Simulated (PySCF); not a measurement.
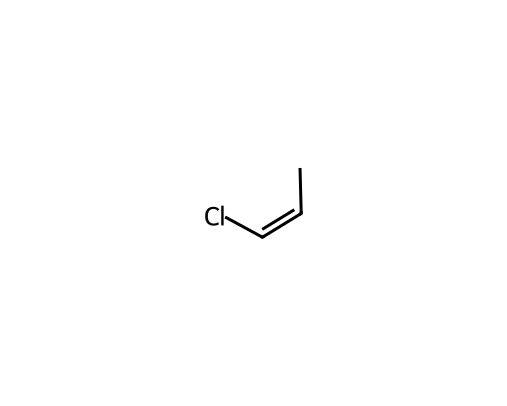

(Drawn from a calculation with PySCF.)

> Write the SMILES.

C/C=C\Cl

> Give the formula, hydrogens included.

C3H5Cl.

> An optimisation with PBE0-D3(BJ)/def2-SVP gave a structure of which point group?

Cs.

The PBE0-D3(BJ)/def2-SVP geometry optimisation behind this (9 atoms in its input) took 6.9 s on one thread of AMD EPYC 9R45, with a peak memory of 0.36 GiB. The host was shared with other jobs, which can slow a run.
